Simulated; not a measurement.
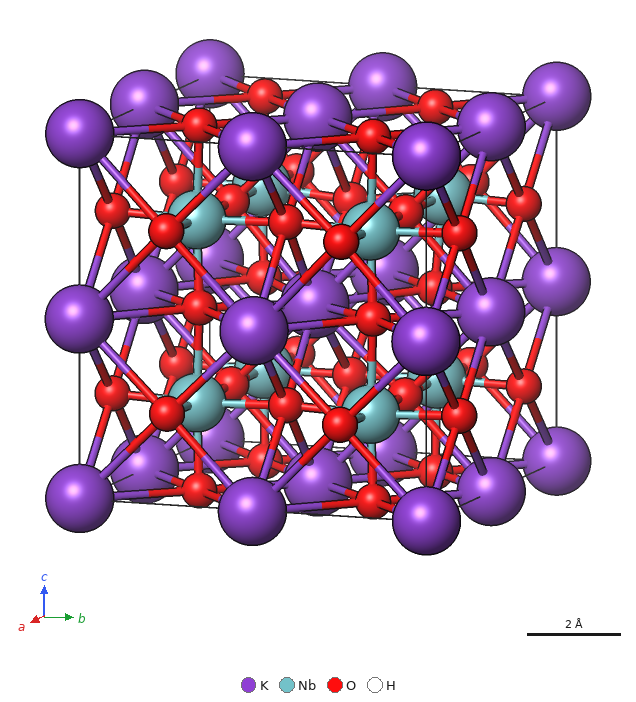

*The structure (ball-and-stick view of the cell of the calculation, seen slightly off an axis).*

**K8Nb8O24H: single-point calculation (part 1 of 2)**

System: K8Nb8O24H (defect cell, 41 atoms in the cell).
Method: DFT, HSE06, PAW, plane waves (unnamed code).

Log:
```
Pseudopotentials: kind: paw
Functional definition: HSE06
  parameter a = 0.25
  parameter omega = 0.11/bohr
  exchange = pbe_x - a*pbe_x_sr(omega) + a*exact_x_sr(omega)
  correlation = pbe_c
Crystal: 41 atoms, lattice volume = 506.826 Å³
Basis set: ecut = 420 eV, 9843 PW (Γ), exchange–correlation on 108×108×108 points (8 copies of the dense FFT grid, shifted against one another)
Bands: 203, of which v1, the nominal top of the filled ones, is band 161 counted from 1 (160 counted from 0)
Symmetry: 1 space group operations
k-points: 1
Non-local potential: K, projectors of the file, l = 0: 3, l = 1: 2, l = 2: 2
Non-local potential: Nb, projectors of the file, l = 0: 3, l = 1: 2, l = 2: 2, l = 3: 1
Non-local potential: O, projectors of the file, l = 0: 2, l = 1: 2, l = 2: 1
Non-local potential: H, projectors of the file, l = 0: 2, l = 1: 1
PAW form: soft (Blöchl's): semilocal exchange-correlation on the pseudo side does not see the compensation charge
PAW frozen core: K, regenerated for the run's functional, and the local potential with it (the file was generated under x = pbe(κ = 0.804, μ = 0.2195149727645171), c = pbe(β = 0.06672455060314922))
PAW frozen core: Nb, regenerated for the run's functional, and the local potential with it (the file was generated under x = pbe(κ = 0.804, μ = 0.2195149727645171), c = pbe(β = 0.06672455060314922))
PAW frozen core: O, regenerated for the run's functional, and the local potential with it (the file was generated under x = pbe(κ = 0.804, μ = 0.2195149727645171), c = pbe(β = 0.06672455060314922))
PAW one-centre angular grid: K, 110 points (default); XC on 64 Gauss nodes
PAW one-centre angular grid: Nb, 590 points (default); XC on 64 Gauss nodes
PAW one-centre angular grid: O, 110 points (default); XC on 96 Gauss nodes
PAW one-centre angular grid: H, 110 points (default); XC on 64 Gauss nodes
Initial density: superposition of atomic densities (chi_scale 0.1, normalization cell, long waves kept (reshape's long-wave potential 0.05 eV rms))
Starting moments: Σ|m| = 1.001 μB on 7 of 41 sites
Initial wavefunctions: pseudopotential atomic-orbital guess
Functional: x = pbe(κ = 0.804, μ = 0.2195149727645171), c = pbe(β = 0.06672455060314922), warm-up for x = pbe(κ = 0.804, μ = 0.2195149727645171) + 0.25 (exact − pbe) at short range (hse, ω = 0.20786987370883472 Å⁻¹), c = pbe(β = 0.06672455060314922); HSE06 as pw.x's `hse` composes it (authors' and Libxc's form: `xc: wpbeh`)
iter 1 solved again at ethr=1.23e-2 eV; its pass at ethr=1.00e-1 eV (dr2=3.96e1 eV) is discarded
SCF iter   1: F=—  HF=-62405.863132 eV  |F-HF|=—  |Δ(HF+E_count)|=         —  Δρ=3.99e-2 (↑3.75e-2 ↓3.99e-2)  dr2=4.02e1  dr2_m=8.87e-2  M=0.373 μB ∫|m|=0.421 μB  β_m=0.30  ethr=1.23e-2  ⟨swp⟩=8.5  Hψ=2076  notcnv=0
preconditioner: auto → Kerker (q_TF=auto, 2.528 Å⁻¹)  [metal: Δε(μ)=0.015 eV  Ē_g=13.971 eV  σ=0.010 eV  W_gap=0.36  n_scr=146 (ndim 8)  ℏωp=25.6 eV  f_vac=0.000  D(μ)=46.48/eV (n_scr^D=586)]
spin=Collinear: Kerker preconditioning applied to the charge; magnetization (m = ρ↑ − ρ↓) channel mixes plain (no charge-response kernel on spin).
SCF iter   2: F=—  HF=-62399.983508 eV  |F-HF|=—  |Δ(HF+E_count)|=    5.88e0  Δρ=2.74e-2 (↑2.53e-2 ↓2.74e-2)  dr2=1.83e1  dr2_m=6.31e-2  M=0.729 μB ∫|m|=0.762 μB  β_m=0.30  ethr=1.23e-2  ⟨swp⟩=8.0  Hψ=863  notcnv=0
preconditioner: auto → none  [insulator: Δε(μ)=0.037 eV  Ē_g=13.539 eV  σ=0.010 eV  W_gap=0.73  n_scr=146 (ndim 8)  ℏωp=25.6 eV  f_vac=0.000  D(μ)=23.59/eV (n_scr^D=202)]
iter 3 solved again at ethr=4.34e-4 eV; its pass at ethr=5.69e-3 eV (dr2=1.39e0 eV) is discarded
SCF iter   3: F=—  HF=-62395.010810 eV  |F-HF|=—  |Δ(HF+E_count)|=    4.97e0  Δρ=1.08e-2 (↑1.06e-2 ↓1.08e-2)  dr2=1.43e0  dr2_m=5.60e-2  M=0.967 μB ∫|m|=1.002 μB  β_m=0.30  ethr=4.34e-4  ⟨swp⟩=5.0  Hψ=1931  notcnv=0  defer=2
SCF iter   4: F=—  HF=-62394.836840 eV  |F-HF|=—  |Δ(HF+E_count)|=   1.74e-1  Δρ=5.90e-3 (↑5.90e-3 ↓5.77e-3)  dr2=4.49e-1  dr2_m=3.88e-2  M=0.999 μB ∫|m|=1.060 μB  β_m=0.30  ethr=4.34e-4  ⟨swp⟩=8.0  Hψ=1152  notcnv=0
SCF iter   5: F=—  HF=-62394.852835 eV  |F-HF|=—  |Δ(HF+E_count)|=   1.60e-2  Δρ=3.98e-3 (↑3.98e-3 ↓3.74e-3)  dr2=1.42e-1  dr2_m=2.11e-2  M=1.000 μB ∫|m|=1.066 μB  β_m=0.30  ethr=1.40e-4  ⟨swp⟩=8.0  Hψ=974  notcnv=0  defer=4
SCF iter   6: F=—  HF=-62394.892835 eV  |F-HF|=—  |Δ(HF+E_count)|=   4.00e-2  Δρ=2.46e-3 (↑2.46e-3 ↓1.95e-3)  dr2=3.83e-2  dr2_m=1.25e-2  M=1.000 μB ∫|m|=1.088 μB  β_m=0.30  ethr=4.43e-5  ⟨swp⟩=7.0  Hψ=977  notcnv=0  defer=4
SCF iter   7: F=—  HF=-62394.897213 eV  |F-HF|=—  |Δ(HF+E_count)|=   4.38e-3  Δρ=1.48e-3 (↑1.48e-3 ↓1.23e-3)  dr2=2.43e-3  dr2_m=7.47e-3  M=1.000 μB ∫|m|=1.101 μB  β_m=0.30  ethr=1.19e-5  ⟨swp⟩=7.5  Hψ=1005  notcnv=0  defer=3
Mixer restart at iter 7: flushing history
spin-set hold released at iteration 7 (site moments contracting): the magnetisation degrees of freedom join the quasi-Newton model from the next iteration; the mixer history was flushed
SCF iter   8: F=—  HF=-62394.901569 eV  |F-HF|=—  |Δ(HF+E_count)|=   4.36e-3  Δρ=1.04e-3 (↑1.04e-3 ↓1.02e-3)  dr2=9.58e-4  dr2_m=4.44e-3  M=1.000 μB ∫|m|=1.114 μB  β_m=0.58  ethr=7.58e-7  ⟨swp⟩=7.0  Hψ=1034  notcnv=0  defer=4
SCF iter   9: F=—  HF=-62394.909142 eV  |F-HF|=—  |Δ(HF+E_count)|=   7.57e-3  Δρ=9.04e-4 (↑9.04e-4 ↓4.69e-4)  dr2=1.37e-2  dr2_m=8.91e-4  M=1.000 μB ∫|m|=1.146 μB  β_m=0.21  ethr=2.98e-7  ⟨swp⟩=9.0  Hψ=1383  notcnv=0  defer=2  recentre
SCF iter  10: F=—  HF=-62394.905855 eV  |F-HF|=—  |Δ(HF+E_count)|=   3.29e-3  Δρ=6.18e-4 (↑6.18e-4 ↓5.39e-4)  dr2=4.36e-4  dr2_m=1.43e-3  M=1.000 μB ∫|m|=1.138 μB  β_m=0.32  ethr=2.98e-7  ⟨swp⟩=7.0  Hψ=1287  notcnv=0  defer=1
SCF iter  11: F=—  HF=-62394.907681 eV  |F-HF|=—  |Δ(HF+E_count)|=   1.83e-3  Δρ=1.44e-4 (↑1.33e-4 ↓1.44e-4)  dr2=5.15e-5  dr2_m=6.55e-5  M=1.000 μB ∫|m|=1.169 μB  β_m=0.56  ethr=1.36e-7  ⟨swp⟩=4.5  Hψ=1088  notcnv=0
SCF iter  12: F=—  HF=-62394.907740 eV  |F-HF|=—  |Δ(HF+E_count)|=   5.97e-5  Δρ=8.29e-5 (↑8.29e-5 ↓8.16e-5)  dr2=1.40e-4  dr2_m=1.04e-5  M=1.000 μB ∫|m|=1.175 μB  β_m=0.45  ethr=1.60e-8  ⟨swp⟩=4.0  Hψ=1080  notcnv=0
SCF iter  13: F=—  HF=-62394.907720 eV  |F-HF|=—  |Δ(HF+E_count)|=   2.01e-5  Δρ=3.79e-5 (↑3.79e-5 ↓3.32e-5)  dr2=9.61e-6  dr2_m=3.94e-6  M=1.000 μB ∫|m|=1.176 μB  β_m=0.45  ethr=1.60e-8  ⟨swp⟩=4.0  Hψ=901  notcnv=0
SCF iter  14: F=-62394.907718 eV  HF=-62394.907720 eV  |F-HF|=2.49e-6  |Δ(HF+E_count)|=   2.05e-7  Δρ=2.17e-5 (↑2.17e-5 ↓1.80e-5)  dr2=3.73e-6  dr2_m=1.17e-6  M=1.000 μB ∫|m|=1.178 μB  ethr=2.99e-9  ⟨swp⟩=3.0  Hψ=875  notcnv=0
SCF 1 stopped early in 14 iterations: F = -62394.907718 eV  dr2 = 3.73e-6
  greatest PAW one-centre occupation: 0.999 electrons in one spin orbital (limit 2), on the Nb atom at site 14 (counted from 0), in its partial waves of l = 0
Initial density: handed on by an earlier stage of this run
Starting moments: Σ|m| = 1.001 μB on 7 of 41 sites; this step starts from the density that it was given
Initial wavefunctions: those handed on with the density
Functional: x = pbe(κ = 0.804, μ = 0.2195149727645171) + 0.25 (exact − pbe) at short range (hse, ω = 0.20786987370883472 Å⁻¹), c = pbe(β = 0.06672455060314922); HSE06 as pw.x's `hse` composes it (authors' and Libxc's form: `xc: wpbeh`)
Exchange kernel: α = 0.2500, screened, ω = 0.2079 Å⁻¹, Wigner–Seitz truncation, v(0) = 776.4164 eV·Å³, q-mesh 1×1×1, nearest image of the exchange supercell L = 7.97 Å, pair-density grid 40×40×40, without the augmentation charges, whose exchange is taken in its separable form (sized by the pseudopotential files, 54×54×54 at the most)
Frozen-core exchange: fock
SCF iter   1: F=—  HF=-62414.678255 eV  |F-HF|=—  |Δ(HF+E_count)|=         —  Δρ=8.40e-3 (↑8.25e-3 ↓8.40e-3)  dr2=2.27e0  dr2_m=1.12e-3  M=1.000 μB ∫|m|=1.224 μB  β_m=0.30  ethr=1.16e-8  ⟨swp⟩=13.5  Hψ=2753  notcnv=0
preconditioner: auto → none  [insulator: Δε(μ)=0.944 eV  Ē_g=15.250 eV  σ=0.010 eV  W_gap=1.00  n_scr=146 (ndim 8)  ℏωp=25.6 eV  f_vac=0.014  D(μ)=0.00/eV (n_scr^D=0)]
SCF iter   2: F=—  HF=-62414.186374 eV  |F-HF|=—  |Δ(HF+E_count)|=   4.92e-1  Δρ=4.05e-3 (↑4.05e-3 ↓4.05e-3)  dr2=3.09e-1  dr2_m=1.52e-3  M=1.000 μB ∫|m|=1.250 μB  β_m=0.35  ethr=1.16e-8  ⟨swp⟩=6.5  Hψ=2178  notcnv=0
SCF iter   5: F=—  HF=-62414.149877 eV  |F-HF|=—  |Δ(HF+E_count)|=   9.71e-4  Δρ=6.79e-4 (↑6.06e-4 ↓6.79e-4)  dr2=9.07e-3  dr2_m=2.07e-4  M=1.000 μB ∫|m|=1.286 μB  β_m=0.53  ethr=1.16e-8  ⟨swp⟩=5.0  Hψ=1543  notcnv=0
SCF iter   6: F=—  HF=-62414.149711 eV  |F-HF|=—  |Δ(HF+E_count)|=   1.66e-4  Δρ=3.17e-4 (↑3.17e-4 ↓2.40e-4)  dr2=2.15e-3  dr2_m=9.87e-5  M=1.000 μB ∫|m|=1.293 μB  β_m=0.45  ethr=1.16e-8  ⟨swp⟩=5.0  Hψ=1630  notcnv=0
SCF iter   7: F=—  HF=-62414.149399 eV  |F-HF|=—  |Δ(HF+E_count)|=   3.12e-4  Δρ=1.73e-4 (↑1.73e-4 ↓1.02e-4)  dr2=1.49e-4  dr2_m=3.93e-5  M=1.000 μB ∫|m|=1.298 μB  β_m=0.58  ethr=1.16e-8  ⟨swp⟩=4.0  Hψ=1243  notcnv=0
SCF iter   8: F=-62414.149378 eV  HF=-62414.149409 eV  |F-HF|=3.14e-5  |Δ(HF+E_count)|=   1.07e-5  Δρ=7.81e-5 (↑7.81e-5 ↓6.78e-5)  dr2=5.00e-5  dr2_m=1.27e-5  M=1.000 μB ∫|m|=1.301 μB  ethr=1.16e-8  ⟨swp⟩=4.5  Hψ=1224  notcnv=0
SCF 2 stopped early in 8 iterations: F = -62414.149378 eV  dr2 = 5.00e-5
  Residual-converged pass: ⟨swp⟩=3.0  Hψ=1024  notcnv=0  max |occ|·‖R‖ = 4.5e-6 eV (tolerance 6.7e-6 eV)  dr2=5.01e-5  dr2_m=1.27e-5  dr2_onsite=4.75e-6  max |Δocc| = 0.0e0
  greatest PAW one-centre occupation: 1.000 electrons in one spin orbital (limit 2), on the Nb atom at site 14 (counted from 0), in its partial waves of l = 0
hybrid outer 1: dexx = +1.795e-1 eV, tail = 2.25e-4 eV
SCF iter   1: F=—  HF=-62414.147969 eV  |F-HF|=—  |Δ(HF+E_count)|=         —  Δρ=5.95e-5 (↑5.52e-5 ↓5.95e-5)  dr2=4.78e-5  dr2_m=1.30e-6  M=1.000 μB ∫|m|=1.302 μB  β_m=0.30  ethr=3.50e-7  ⟨swp⟩=7.0  Hψ=949  notcnv=0
preconditioner: auto → none  [insulator: Δε(μ)=1.011 eV  Ē_g=14.956 eV  σ=0.010 eV  W_gap=1.00  n_scr=146 (ndim 8)  ℏωp=25.6 eV  f_vac=0.016  D(μ)=0.00/eV (n_scr^D=0)]
SCF iter   2: F=—  HF=-62414.147963 eV  |F-HF|=—  |Δ(HF+E_count)|=   6.03e-6  Δρ=3.25e-5 (↑3.25e-5 ↓2.84e-5)  dr2=7.72e-6  dr2_m=1.53e-6  M=1.000 μB ∫|m|=1.303 μB  β_m=0.36  ethr=1.42e-8  ⟨swp⟩=4.0  Hψ=845  notcnv=0
SCF iter   3: F=—  HF=-62414.147966 eV  |F-HF|=—  |Δ(HF+E_count)|=   2.79e-6  Δρ=2.63e-5 (↑2.63e-5 ↓1.39e-5)  dr2=2.77e-6  dr2_m=1.21e-6  M=1.000 μB ∫|m|=1.303 μB  β_m=0.52  ethr=2.14e-9  ⟨swp⟩=5.0  Hψ=979  notcnv=0
SCF iter   4: F=—  HF=-62414.147968 eV  |F-HF|=—  |Δ(HF+E_count)|=   1.76e-6  Δρ=1.82e-5 (↑1.82e-5 ↓1.30e-5)  dr2=2.99e-6  dr2_m=5.09e-7  M=1.000 μB ∫|m|=1.303 μB  β_m=0.53  ethr=7.80e-10  ⟨swp⟩=6.0  Hψ=966  notcnv=0
SCF iter   5: F=—  HF=-62414.147968 eV  |F-HF|=—  |Δ(HF+E_count)|=   2.30e-7  Δρ=1.03e-5 (↑1.03e-5 ↓6.84e-6)  dr2=5.65e-7  dr2_m=1.97e-7  M=1.000 μB ∫|m|=1.303 μB  β_m=0.54  ethr=7.80e-10  ⟨swp⟩=6.0  Hψ=877  notcnv=0
SCF iter   6: F=—  HF=-62414.147968 eV  |F-HF|=—  |Δ(HF+E_count)|=   3.46e-7  Δρ=5.48e-6 (↑5.48e-6 ↓3.59e-6)  dr2=3.50e-7  dr2_m=3.68e-8  M=1.000 μB ∫|m|=1.304 μB  β_m=0.50  ethr=1.58e-10  ⟨swp⟩=6.0  Hψ=1035  notcnv=0
SCF iter   7: F=—  HF=-62414.147968 eV  |F-HF|=—  |Δ(HF+E_count)|=   1.26e-8  Δρ=2.04e-6 (↑2.04e-6 ↓1.49e-6)  dr2=3.85e-8  dr2_m=5.92e-9  M=1.000 μB ∫|m|=1.304 μB  β_m=0.52  ethr=1.04e-10  ⟨swp⟩=7.0  Hψ=873  notcnv=0
SCF iter   8: F=—  HF=-62414.147968 eV  |F-HF|=—  |Δ(HF+E_count)|=   3.99e-9  Δρ=9.47e-7 (↑9.47e-7 ↓7.70e-7)  dr2=9.27e-9  dr2_m=1.25e-9  M=1.000 μB ∫|m|=1.304 μB  β_m=0.54  ethr=1.14e-11  ⟨swp⟩=6.0  Hψ=979  notcnv=0  defer=4
SCF iter   9: F=—  HF=-62414.147968 eV  |F-HF|=—  |Δ(HF+E_count)|=   1.85e-9  Δρ=5.36e-7 (↑5.36e-7 ↓3.78e-7)  dr2=4.15e-9  dr2_m=2.99e-10  M=1.000 μB ∫|m|=1.304 μB  β_m=0.55  ethr=4.42e-12 (applied; sched 2.73e-12)  ⟨swp⟩=5.0  Hψ=781  notcnv=0  defer=6
SCF iter  10: F=-62414.147968 eV  HF=-62414.147968 eV  |F-HF|=1.89e-10  |Δ(HF+E_count)|=  2.26e-10  Δρ=1.89e-7 (↑1.89e-7 ↓1.44e-7)  dr2=3.24e-10  dr2_m=6.92e-11  M=1.000 μB ∫|m|=1.304 μB  ethr=4.29e-12 (applied; sched 1.26e-12)  ⟨swp⟩=6.0  Hψ=764  notcnv=0  defer=4
SCF 3 converged in 10 iterations: F = -62414.147968 eV  dr2 = 3.24e-10
  Residual-converged pass: ⟨swp⟩=3.0  Hψ=921  notcnv=0  max |occ|·‖R‖ = 2.4e-7 eV (tolerance 2.7e-7 eV)  dr2=3.37e-10  dr2_m=7.10e-11  dr2_onsite=2.83e-11  max |Δocc| = 0.0e0
hybrid outer 2: dexx = +2.644e-5 eV, tail = 1.93e-8 eV, Δε = 4.33e-3 eV (about 5.79e-5 eV left of the loop's levels), ΔF = 4.90e-3 eV/Å (tail 2.25e-4)
WARN: the filled states extend beyond the cell (their overlap across the Brillouin zone is 0.126, against 0 in a metal and nearly 1 for localised states). With one k-point a hybrid's gap, moments and forces can then be wrong. Use a denser k-mesh, or a larger cell for a defect
NSCF: frozen V_eff on 1 k-points
this state was not tested for a lower state beside it, because the functional holds exact exchange (a hybrid, or Hartree-Fock), whose exchange loop this test does not read (fock_operator); the stability check (scf.self_checks: high) cannot read this state: a pseudopotential is PAW: the check reads norm-conserving sets alone
hybrid SCF converged: 2 outer / 18 inner (+14 warm-up), last move |dexx| = 2.64e-5 eV, tail = 1.93e-8 eV
Magnetization: 1.0000 μB (161.0000 up, 160.0000 down)
Absolute magnetization: 1.3064 μB (∫|ρ↑−ρ↓|, with the PAW one-centre terms)
Spin contamination: 0.0099 ħ² per cell (⟨S²⟩ above its minimum at these occupations)
Per-site moments (μB) at R_I (Å): [(0.0008933876154141236, 1.135922003830939), (0.0007838986276713239, 1.1309740396224048), (0.000634456581620373, 1.1397558321686236), (0.0002629831049871887, 0.9674810438660472), (0.0007317973132868899, 1.1428680270388247), (0.0005494069570039426, 1.1314080407949791), (0.0003912401028047534, 1.1306536379580587), (0.0003189635420109153, 0.9456351018162683), (0.0957
Free energy (F): -62414.147969 eV
Harris-Foulkes:  -62414.147969 eV  (|F-HF|=1.89e-10)
Internal energy: -62414.147969 eV  (E = F + TS)
E sigma→0 (E₀):  -62414.147969 eV
Fermi energy:    11.142188 eV
```

Time and hardware: the HSE06 single point behind this (41 atoms in its input) took 3 min of wall time on 8 threads of Intel Xeon 6975P-C. Command: `dft run in.yaml --threads 8 --pin off --max-ram 13300MiB --runs-dir r --events-out ev --progress --plain`. The host was shared, and the unnamed code was a development build.
